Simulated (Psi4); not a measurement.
**BLYP/6-31G(d) (spherical functions) run of VF5 (SMILES [F][V]([F])([F])([F])[F])**

Aim: the energy change on altering one bond length of VF5 at BLYP/6-31G* (spherical functions), from 2 runs. 

The results are computed with Psi4 1.11.

5 further runs of the same task are left out: 5 that didn't finish.

### Step 1. Starting point

VF5 has 6 atoms, charge 0, and is taken as a singlet. SMILES: `[F][V]([F])([F])([F])[F]`. The coordinates come from a PBE0-D4/def2-TZVP relaxation.

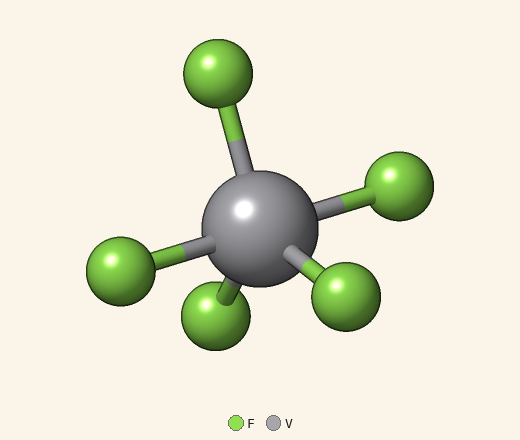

Viewed from a chosen angle; fluorine green, vanadium grey.

### Step 2. A single-point energy at BLYP/6-31G(d) (spherical functions)

Contents of input.json:

```json
{
  "schema_name": "qcschema_input",
  "schema_version": 1,
  "molecule": {
    "schema_name": "qcschema_molecule",
    "schema_version": 2,
    "symbols": ["F", "V", "F", "F", "F", "F"],
    "geometry": [-1.23036289, -2.35973881, 1.91262961, -1.89e-05, 3.779e-05, 1.89e-05, 2.89398328, -1.3627193, 0.180809, -2.02389668, -0.83966201, -2.33747783, 1.23066524, 2.3590585, -1.91329101, -0.87035116, 2.20302382, 2.15729245],
    "molecular_charge": 0,
    "molecular_multiplicity": 1,
    "fix_symmetry": "c1",
    "fix_com": true,
    "fix_orientation": true
  },
  "driver": "energy",
  "model": {
    "method": "blyp",
    "basis": "6-31G*"
  },
  "keywords": {
    "puream": true,
    "e_convergence": 1e-09,
    "d_convergence": 1e-08,
    "scf_type": "pk",
    "dft_radial_points": 99,
    "dft_spherical_points": 590
  }
}
```

Command:

```sh
$ psi4 --qcschema input.json -n 1 --memory 2200MB
```

stdout:

```text
[...]
  Running in c1 symmetry.
[...]
  Nuclear repulsion =  482.341107184706630
[...]
  Multiplicity = 1
[...]
  Nalpha       = 34
  Nbeta        = 34
[...]
    Number of basis functions: 104
[...]
   @RKS iter   1: -1443.16610786091996   -1.00641e+00   7.95538e-03 DIIS/ADIIS
[...]
   @RKS iter  13: -1443.36889019601131    9.09495e-13   1.01250e-09 DIIS
[...]
    Orbital Energies [Eh]
    ---------------------
    Doubly Occupied:
       1A   -195.966519     2A    -24.349343     3A    -24.349294
       4A    -24.349278     5A    -24.320677     6A    -24.320675
       7A    -22.072719     8A    -18.659271     9A    -18.659271
      10A    -18.659167    11A     -2.661558    12A     -1.739501
      13A     -1.739498    14A     -1.735986    15A     -1.099232
      16A     -1.083294    17A     -1.083259    18A     -1.071802
      19A     -1.049927    20A     -0.470814    21A     -0.465481
      22A     -0.465463    23A     -0.452563    24A     -0.452561
      25A     -0.433138    26A     -0.407889    27A     -0.407882
      28A     -0.404724    29A     -0.388273    30A     -0.363207
      31A     -0.362665    32A     -0.362665    33A     -0.347331
      34A     -0.347296
[...]
  @RKS Final Energy: -1443.36889019601131
   => Energetics <=
    Nuclear Repulsion Energy =            482.3411071847066296
    One-Electron Energy =               -2951.6375105923475530
    Two-Electron Energy =                1123.4861815725723773
    DFT Exchange-Correlation Energy =     -97.5586683609428036
    Empirical Dispersion Energy =           0.0000000000000000
    VV10 Nonlocal Energy =                  0.0000000000000000
    Total Energy =                      -1443.3688901960113071
[...]
 Multipole Moments:
 ------------------------------------------------------------------------------------
     Multipole            Electronic (a.u.)      Nuclear  (a.u.)        Total (a.u.)
 ------------------------------------------------------------------------------------
 L = 1.  Multiply by 2.5417464519 to convert [e a0] to [Debye]
 Dipole X            :          0.0000127           -0.0000946           -0.0000819
 Dipole Y            :         -0.0003350            0.0005290            0.0001940
 Dipole Z            :          0.0000650            0.0000947            0.0001596
 Magnitude           :                                                    0.0002642
[...]
```

The result, in JSON:

```text
{
 "driver": "energy",
 "model": {
  "method": "blyp",
  "basis": "6-31G*"
 },
 "success": true,
 "return_result": -1443.3688901960113,
 "properties": {
  "calcinfo_nbasis": 104,
  "calcinfo_nmo": 104,
  "calcinfo_nalpha": 34,
  "calcinfo_nbeta": 34,
  "calcinfo_natom": 6,
  "nuclear_repulsion_energy": 482.34110718470663,
  "return_energy": -1443.3688901960113,
  "scf_one_electron_energy": -2951.6375105923476,
  "scf_two_electron_energy": 1123.4861815725724,
  "scf_xc_energy": -97.5586683609428,
  "scf_dipole_moment": [-8.187357260752703e-05, 0.00019397555863603921, 0.00015964941489243767],
  "scf_total_energy": -1443.3688901960113,
  "scf_iterations": 13
 }
}
```

Wall time 20 s (1 thread of AMD EPYC 7R43 (Zen 3), shared host); peak memory 0.86 GiB.

### Step 3. The distorted shape at the same level

Contents of job.in:

```
memory 2200 mb

molecule molecule1 {
  0 1
  F     -2.09862023    -1.95088522     1.85838880
  V     -0.86827624     0.40889138    -0.05422191
  F      2.89398328    -1.36271930     0.18080900
  F     -2.89215402    -0.43080842    -2.39171864
  F      0.36240790     2.76791209    -1.96753182
  F     -1.73860851     2.61187740     2.10305164
  units au
  symmetry c1
  no_reorient
  no_com
}

set basis 6-31G*
set reference rks
set puream true
set e_convergence 1e-09
set d_convergence 1e-08
set scf_type pk
set dft_radial_points 99
set dft_spherical_points 590

e, wfn = energy("blyp", return_wfn=True)
oeprop(wfn, "DIPOLE", "WIBERG_LOWDIN_INDICES", "QUADRUPOLE")
```

Command:

```sh
$ psi4 -n 1 job.in job.out
```

job.out:

```text
[...]
  Running in c1 symmetry.
[...]
  Nuclear repulsion =  458.770774479374779
[...]
  Multiplicity = 1
[...]
  Nalpha       = 34
  Nbeta        = 34
[...]
    Number of basis functions: 104
[...]
   @RKS iter   1: -1443.09466147996773   -1.07665e+00   8.14554e-03 ADIIS/DIIS
[...]
   @RKS iter  17: -1443.31409425030461    4.54747e-13   3.69289e-09 DIIS
[...]
    Orbital Energies [Eh]
    ---------------------
    Doubly Occupied:
       1A   -195.993037     2A    -24.373166     3A    -24.373120
       4A    -24.345308     5A    -24.345302     6A    -24.274451
       7A    -22.093751     8A    -18.681618     9A    -18.680847
      10A    -18.680128    11A     -2.677970    12A     -1.758657
      13A     -1.753952    14A     -1.744749    15A     -1.115145
      16A     -1.104154    17A     -1.092755    18A     -1.070585
      19A     -0.987887    20A     -0.489336    21A     -0.474706
      22A     -0.471988    23A     -0.463286    24A     -0.451298
      25A     -0.438789    26A     -0.418484    27A     -0.403615
      28A     -0.390952    29A     -0.386164    30A     -0.378956
      31A     -0.367555    32A     -0.343021    33A     -0.299999
      34A     -0.295211
[...]
  @RKS Final Energy: -1443.31409425030461
   => Energetics <=
    Nuclear Repulsion Energy =            458.7707744793747793
    One-Electron Energy =               -2904.2275251807550376
    Two-Electron Energy =                1099.5840855924923289
    DFT Exchange-Correlation Energy =     -97.4414291414165490
    Empirical Dispersion Energy =           0.0000000000000000
    VV10 Nonlocal Energy =                  0.0000000000000000
    Total Energy =                      -1443.3140942503046062
[...]
 Multipole Moments:
 ------------------------------------------------------------------------------------
     Multipole            Electronic (a.u.)      Nuclear  (a.u.)        Total (a.u.)
 ------------------------------------------------------------------------------------
 L = 1.  Multiply by 2.5417464519 to convert [e a0] to [Debye]
 Dipole X            :         50.5811345          -51.2272777           -0.6461432
 Dipole Y            :        -23.8184980           24.1228907            0.3043926
 Dipole Z            :          3.1598846           -3.2001131           -0.0402285
 Magnitude           :                                                    0.7153840
 L = 2.  Multiply by 1.3450342976 to convert [e a0^2] to [Debye ang]
 Quadrupole XX       :       -267.1811180          236.0217835          -31.1593345
 Quadrupole XY       :         27.5952070          -27.4389754            0.1562316
[...]
```

Run time: 23 s. Hardware: 1 thread of AMD EPYC 7R43 (Zen 3), shared host; peak memory 0.85 GiB.

### Step 4. Summary of results

At BLYP/6-31G* (spherical functions):

| quantity | value |
| --- | --- |
| first shape: total energy | -1443.36889 Eh |
| first shape: dipole moment | 0.00 D |
| first shape: HOMO energy | -9.45 eV |
| first shape: LUMO energy | -5.64 eV |
| first shape: HOMO–LUMO gap | 3.81 eV |
| distorted shape: total energy | -1443.31409 Eh |
| distorted shape: dipole moment | 1.82 D |
| distorted shape: HOMO energy | -8.03 eV |
| distorted shape: LUMO energy | -6.33 eV |
| distorted shape: HOMO–LUMO gap | 1.70 eV |
| energy change with the V2–F3 bond stretched from 1.695 to 2.204 Å | 1.491 eV |

In words: With the V2–F3 bond stretched from 1.695 to 2.204 Å the energy rises by 1.49 eV (144 kJ/mol). The first shape isn't relaxed at this level, so the change isn't measured from a minimum.
